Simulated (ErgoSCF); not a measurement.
# [S2]−: levels of theory compared

We compute a comparison of 4 runs (UHF/6-31G**, UHF/def2-SVP, UB3LYP/6-31G*, UPBE0/def2-SVP) of [S2]−. 

The calculation is run with ErgoSCF 3.8.

2 further runs of the same task are left out: 1 that didn't finish, 1 set aside as unsound or not needed.

**1. Starting point**

[S2]− has 2 atoms, charge -1, and is taken as a doublet. The coordinates come from a GFN2-xTB relaxation.

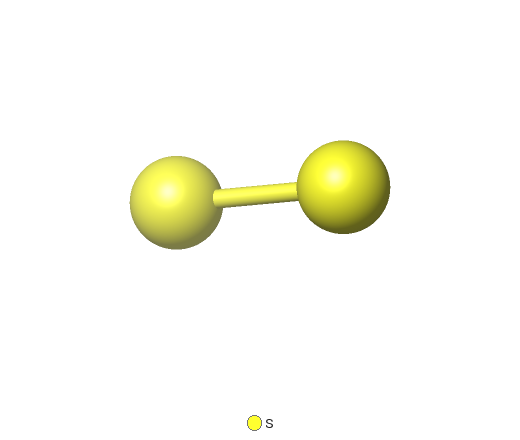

The structure, seen from a chosen angle (sulfur yellow).

**2. A single-point energy at UHF/6-31G(d,p) (spherical functions) (run 1)**

Input file ergo.in:

```
set_nthreads(1)
molecule_inline Angstrom
S        0.678550      -0.576410      -0.430000
S       -0.678550       0.576410       0.430000
EOF
charge = -1
spin_polarization = 1
scf.use_diagonalization = 1
scf.output_mulliken_pop = 1
tmpdir = "."
basis = "6-31G**"
scf.max_number_of_iterations = 120
run "HF"
```

The basis set 6-31G** is read from a file made from the Basis Set Exchange's data (not shown).

Command:

```console
$ ergo ergo.in
```

The log of the run:

```text
[...]
INSC SCF_general constructor, number of basis functions: 36
[...]
INSC Energy   1 =       -501.85321424487
[...]
INDE E_LUMO =          0.23856656396
[...]
INSC Energy  12 =       -795.04305187003  ( diff     -0.000000000009436 )
[...]
RESC CONVERGED after  12 iterations.
RESC FINAL ENERGY:       -795.04305187003
RESC FINAL <S2> =          0.76333329799
[...]
INSC SCF: dipole_moment_x [atomic units] =       0.00000000
INSC SCF: dipole_moment_y [atomic units] =      -0.00000000
INSC SCF: dipole_moment_z [atomic units] =      -0.00000000
[...]
```

Wall time 4.5 s (1 thread of Intel Xeon at 2.60GHz (Ice Lake), shared host); peak memory 0.26 GiB.

**3. The energy at UHF/def2-SVP (run 2)**

Input file input.ego:

```
# S2
set_nthreads(1)
scf.output_mulliken_pop = 1
scf.use_diagonalization = 1
spin_polarization = 1
scf.max_number_of_iterations = 120
basis = "def2-SVP"
charge = -1
tmpdir = "."
molecule_inline Angstrom
S        0.678550      -0.576410      -0.430000
S       -0.678550       0.576410       0.430000
EOF
run "HF"
```

The basis set def2-SVP is read from a file made from the Basis Set Exchange's data (not shown).

Command:

```console
$ ergo input.ego
```

The log of the run:

```text
[...]
INSC SCF_general constructor, number of basis functions: 36
[...]
INSC Energy   1 =       -511.54433252903
[...]
INDE E_LUMO =          0.27010803428
[...]
INSC Energy  11 =       -794.81507954789  ( diff     -0.000000000054456 )
[...]
RESC CONVERGED after  11 iterations.
RESC FINAL ENERGY:       -794.81507954789
RESC FINAL <S2> =          0.76165212649
[...]
INSC SCF: dipole_moment_x [atomic units] =      -0.00000000
INSC SCF: dipole_moment_y [atomic units] =       0.00000000
INSC SCF: dipole_moment_z [atomic units] =       0.00000000
[...]
```

Wall time 2.5 s (1 thread of Intel Xeon at 2.60GHz (Ice Lake), shared host); peak memory 0.26 GiB.

Run 3 isn't shown in full; the table further down has it.

**4. A single-point energy at UPBE0/def2-SVP (run 4)**

Input file molecule.xyz:

```xyz
2
S2
S      0.678550    -0.576410    -0.430000
S     -0.678550     0.576410     0.430000
```

Input file input.ego:

```
set_nthreads("env")
molecule "molecule.xyz"
XC.angint = 41
tmpdir = "."
scf.output_mulliken_pop = 1
scf.max_number_of_iterations = 120
charge = -1
scf.use_diagonalization = 1
XC.sparse_mode = 0
basis = "def2-SVP"
spin_polarization = 1
XC.radint = 1e-11
run "PBE0"
```

The basis set def2-SVP is read from a file made from the Basis Set Exchange's data (not shown).

Command:

```console
$ ergo < input.ego
```

The log of the run:

```text
[...]
INDF Weighted mixed functional:
[...]
INSC Energy   1 =       -518.88375396631
[...]
INDE E_LUMO =          0.13431907631
[...]
INSC Energy  10 =       -795.87450023201  ( diff     -0.000000000019554 )
[...]
RESC CONVERGED after  10 iterations.
RESC FINAL ENERGY:       -795.87450023201
RESC FINAL <S2> =          0.75246332338
[...]
INSC SCF: dipole_moment_x [atomic units] =      -0.00000000
INSC SCF: dipole_moment_y [atomic units] =       0.00000000
INSC SCF: dipole_moment_z [atomic units] =       0.00000000
[...]
```

Wall time 4.2 s (1 thread of Intel Xeon at 2.60GHz (Ice Lake), shared host); peak memory 0.27 GiB.

**5. The series**

| run | level | integration grid | radint | energy (Eh) | ⟨S²⟩ | wall time |
| --- | --- | --- | --- | --- | --- | --- |
| 1 | UHF/6-31G** (spherical functions) | – | – | -795.043052 | 0.763 | 4.5 s |
| 2 | UHF/def2-SVP | – | – | -794.815080 | 0.762 | 2.5 s |
| 3 | UB3LYP/6-31G* (spherical functions) | Turbo | 1e-11 | -796.408195 | 0.752 | 5.4 s |
| 4 | UPBE0/def2-SVP | Turbo | 1e-11 | -795.874500 | 0.752 | 4.2 s |

**6. Outcome**

| quantity | value |
| --- | --- |
| run 4: total energy | -795.87450 Eh |
| run 4: ⟨S²⟩ | 0.752 |

What this shows: Totals of different functionals can't be ranked against each other. All runs together took 17 s, the longest 5.4 s.
